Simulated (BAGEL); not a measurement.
**C2H7P (dimethylphosphine): B3LYP/6-31G(d) (density fitting with cc-pvqz-jkfit, spherical functions)**

What is the energy change on altering one bond length of C2H7P (dimethylphosphine) at B3LYP/6-31G* (density fitting with cc-pvqz-jkfit, spherical functions)? 

Program for the calculation: BAGEL 1.2.2.

8 further runs of the same task are left out: 8 set aside as unsound or not needed.

## (1) The molecule

C2H7P: 10 atoms, total charge 0, spin state singlet. SMILES: `CPC`. Geometry: relaxed at PBE0-D4/def2-TZVP.

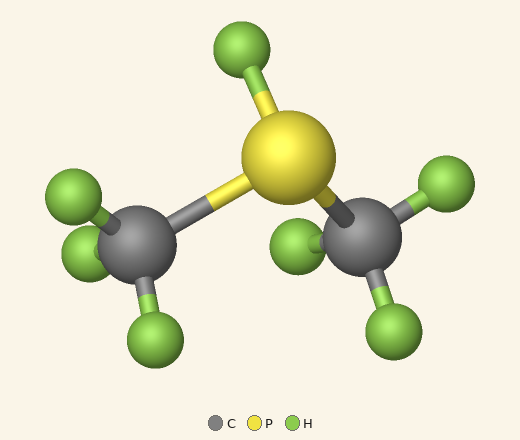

Viewed from a chosen angle; carbon grey, phosphorus yellow, hydrogen green.

## (2) The energy at B3LYP/6-31G(d) (density fitting with cc-pvqz-jkfit, spherical functions)

job.json

```json
{ "bagel" : [

{
  "title" : "molecule",
  "basis" : "6-31gs.json",
  "df_basis" : "cc-pvqz-jkfit",
  "angstrom" : true,
  "geometry" : [
    { "atom" : "C", "xyz" : [   -0.939890,    0.562750,   -0.912230 ] },
    { "atom" : "P", "xyz" : [    0.641740,    0.851990,   -0.010090 ] },
    { "atom" : "C", "xyz" : [    0.649850,   -0.610720,    1.112180 ] },
    { "atom" : "H", "xyz" : [   -1.045210,   -0.461770,   -1.274720 ] },
    { "atom" : "H", "xyz" : [   -1.003490,    1.248870,   -1.759000 ] },
    { "atom" : "H", "xyz" : [   -1.773550,    0.787080,   -0.243020 ] },
    { "atom" : "H", "xyz" : [    1.509100,    0.316840,   -1.001430 ] },
    { "atom" : "H", "xyz" : [   -0.090800,   -0.454900,    1.899770 ] },
    { "atom" : "H", "xyz" : [    1.627440,   -0.693200,    1.591080 ] },
    { "atom" : "H", "xyz" : [    0.424820,   -1.546950,    0.597430 ] }
  ]
},
{ "title" : "ks", "xc_func" : "b3lyp" },
{ "title" : "print", "file" : "orbitals.molden", "orbitals" : true }

]}
```

The basis set 6-31G* is read from a file made from the Basis Set Exchange's data (not shown).

Launch:

```
$ BAGEL_NUM_THREADS=1 BAGEL job.json > job.out
```

What it wrote:

```text
* using 1 threads per process

  ===============================================================
  ===============================================================

  *** Geometry ***

  { "atom" : "C", "xyz" : [     -1.776135,      1.063443,     -1.723865 ] },
  { "atom" : "P", "xyz" : [      1.212713,      1.610028,     -0.019067 ] },
  { "atom" : "C", "xyz" : [      1.228039,     -1.154094,      2.101716 ] },
  { "atom" : "H", "xyz" : [     -1.975161,     -0.872619,     -2.408872 ] },
  { "atom" : "H", "xyz" : [     -1.896321,      2.360022,     -3.324028 ] },
  { "atom" : "H", "xyz" : [     -3.351524,      1.487366,     -0.459241 ] },
  { "atom" : "H", "xyz" : [      2.851786,      0.598741,     -1.892428 ] },
  { "atom" : "H", "xyz" : [     -0.171587,     -0.859636,      3.590045 ] },
  { "atom" : "H", "xyz" : [      3.075416,     -1.309958,      3.006705 ] },
  { "atom" : "H", "xyz" : [      0.802793,     -2.923312,      1.128979 ] },

  Number of auxiliary basis functions:      717

  Since a DF basis is specified, we compute 2- and 3-index integrals:
    o Being stored without compression. Storage requirement is 0.021 GB

  Number of basis functions:       60
  Number of electrons      :       34

    * METHOD: MOLECULE                             0.54

  *** Kohn-Sham DFT ***

    * Removing 17869 points whose weight is below 1.00e-10
    * Grid points: 131191

  === Nuclear Repulsion ===
   113.5542732287

       - DIIS with orbital gradients will be used.

  === KS iteration (b3lyp / 6-31gs.json) ===
      0       -383.63089254          0.12854085           0.33
      1       -331.84964360          0.20079200           0.31
      2       -372.72999451          0.10601248           0.31
      3       -410.12145025          0.13571736           0.30
      4       -413.54340196          0.11250650           0.30
      5       -412.93086255          0.12014890           0.30
      6       -413.00312137          0.11963606           0.30
      7       -413.75551265          0.10927451           0.30
      8       -391.74445700          0.28051045           0.30
      9       -417.81907438          0.10614589           0.30
     10       -421.48322154          0.02848203           0.30
     11       -421.71291625          0.01355899           0.30
     12       -421.76720688          0.00415210           0.30
     13       -421.77118168          0.00235084           0.30
     14       -421.77281629          0.00033256           0.31
     15       -421.77285137          0.00006759           0.31
     16       -421.77285252          0.00003376           0.31
     17       -421.77285282          0.00000654           0.30
     18       -421.77285283          0.00000373           0.30
     19       -421.77285284          0.00000047           0.30
     20       -421.77285284          0.00000028           0.30
     21       -421.77285284          0.00000006           0.30
     22       -421.77285284          0.00000001           0.30
    * SCF iteration converged.

    * Permanent dipole moment:
           (    0.260155,     0.491121,     0.080407) a.u.

    * METHOD: KS                                   7.66

    * METHOD: PRINT                                0.01

  ===============================================================
```

It took 8.4 s on 1 thread of Arm Neoverse V1, shared host; peak memory 0.39 GiB.

## (3) The distorted shape

job.json

```json
{ "bagel" : [

{
  "title" : "molecule",
  "basis" : "6-31gs.json",
  "df_basis" : "cc-pvqz-jkfit",
  "angstrom" : "true",
  "geometry" : [
    { "atom" : "C", "xyz" : [       0.060505,       0.293553,      -1.715284 ] },
    { "atom" : "P", "xyz" : [       1.642135,       0.582793,      -0.813144 ] },
    { "atom" : "C", "xyz" : [       1.650245,      -0.879917,       0.309126 ] },
    { "atom" : "H", "xyz" : [      -0.044815,      -0.730967,      -2.077774 ] },
    { "atom" : "H", "xyz" : [      -0.003095,       0.979673,      -2.562054 ] },
    { "atom" : "H", "xyz" : [      -1.773550,       0.787080,      -0.243020 ] },
    { "atom" : "H", "xyz" : [       2.509495,       0.047643,      -1.804484 ] },
    { "atom" : "H", "xyz" : [       0.909595,      -0.724097,       1.096716 ] },
    { "atom" : "H", "xyz" : [       2.627835,      -0.962397,       0.788026 ] },
    { "atom" : "H", "xyz" : [       1.425215,      -1.816147,      -0.205624 ] }
  ]
},

{ "title" : "ks", "xc_func" : "b3lyp" },

{ "title" : "print", "file" : "orbitals.molden", "orbitals" : "true" }

]}
```

The basis set 6-31G* is read from a file made from the Basis Set Exchange's data (not shown).

Launch:

```
$ BAGEL_NUM_THREADS=1 BAGEL job.json > job.out
```

What it wrote:

```text
* using 1 threads per process

  ===============================================================
  ===============================================================

  *** Geometry ***

  { "atom" : "C", "xyz" : [      0.114338,      0.554735,     -3.241417 ] },
  { "atom" : "P", "xyz" : [      3.103185,      1.101319,     -1.536619 ] },
  { "atom" : "C", "xyz" : [      3.118511,     -1.662802,      0.584163 ] },
  { "atom" : "H", "xyz" : [     -0.084688,     -1.381327,     -3.926424 ] },
  { "atom" : "H", "xyz" : [     -0.005849,      1.851314,     -4.841580 ] },
  { "atom" : "H", "xyz" : [     -3.351524,      1.487366,     -0.459241 ] },
  { "atom" : "H", "xyz" : [      4.742258,      0.090032,     -3.409981 ] },
  { "atom" : "H", "xyz" : [      1.718885,     -1.368345,      2.072493 ] },
  { "atom" : "H", "xyz" : [      4.965888,     -1.818667,      1.489153 ] },
  { "atom" : "H", "xyz" : [      2.693266,     -3.432020,     -0.388573 ] },

  Number of auxiliary basis functions:      717

  Since a DF basis is specified, we compute 2- and 3-index integrals:
    o Being stored without compression. Storage requirement is 0.021 GB

  Number of basis functions:       60
  Number of electrons      :       34

    * METHOD: MOLECULE                             0.54

  *** Kohn-Sham DFT ***

    * Removing 16723 points whose weight is below 1.00e-10
    * Grid points: 132337

  === Nuclear Repulsion ===
   110.4430043793

       - DIIS with orbital gradients will be used.

  === KS iteration (b3lyp / 6-31gs.json) ===
      0       -383.65712113          0.13458374           0.34
      1       -332.46259304          0.19422149           0.31
      2       -373.43880427          0.10642201           0.31
      3       -410.78734360          0.13004117           0.31
      4       -412.07556226          0.10827204           0.31
      5       -413.62043772          0.10729907           0.31
      6       -414.39853532          0.10763840           0.32
      7       -415.17532755          0.09778199           0.32
      8       -394.40939373          0.27582712           0.30
      9       -416.07640420          0.11887467           0.31
     10       -420.97309762          0.04001786           0.32
     11       -421.37439863          0.02170338           0.32
     12       -421.38881795          0.02133123           0.32
     13       -421.58758279          0.00504163           0.30
     14       -421.59719040          0.00095979           0.30
     15       -421.59710304          0.00096061           0.30
     16       -421.59744004          0.00028537           0.31
     17       -421.59746915          0.00007794           0.31
     18       -421.59747103          0.00001874           0.30
     19       -421.59747118          0.00001032           0.32
     20       -421.59747124          0.00000032           0.32
     21       -421.59747124          0.00000011           0.31
     22       -421.59747124          0.00000008           0.31
     23       -421.59747124          0.00000002           0.31
     24       -421.59747124          0.00000001           0.31
    * SCF iteration converged.

    * Permanent dipole moment:
           (   -0.345240,     0.622202,     0.363192) a.u.

    * METHOD: KS                                   8.44

    * METHOD: PRINT                                0.01

  ===============================================================
```

It took 9.3 s on 1 thread of Arm Neoverse V1, shared host; peak memory 0.39 GiB.

## (4) Results

Level: B3LYP/6-31G* (density fitting with cc-pvqz-jkfit, spherical functions).

| quantity | value |
| --- | --- |
| first shape: total energy | -421.77285 Eh |
| first shape: dipole moment | 1.43 D |
| first shape: HOMO energy | -6.29 eV |
| first shape: LUMO energy | 1.46 eV |
| first shape: HOMO–LUMO gap | 7.74 eV |
| distorted shape: total energy | -421.59747 Eh |
| distorted shape: dipole moment | 2.03 D |
| distorted shape: HOMO energy | -6.51 eV |
| distorted shape: LUMO energy | -3.18 eV |
| distorted shape: HOMO–LUMO gap | 3.33 eV |
| energy change with the C1–H6 bond stretched from 1.092 to 2.403 Å | 4.772 eV |

**Reading.** One bond (distorted shape) is far stretched, which a spin-restricted single reference describes badly; a broken-symmetry solution may lie lower. With the C1–H6 bond stretched from 1.092 to 2.403 Å the energy rises by 4.77 eV (460 kJ/mol). The first shape isn't relaxed at this level, so the change isn't measured from a minimum. A restricted reference can't describe the breaking bond well at this length.
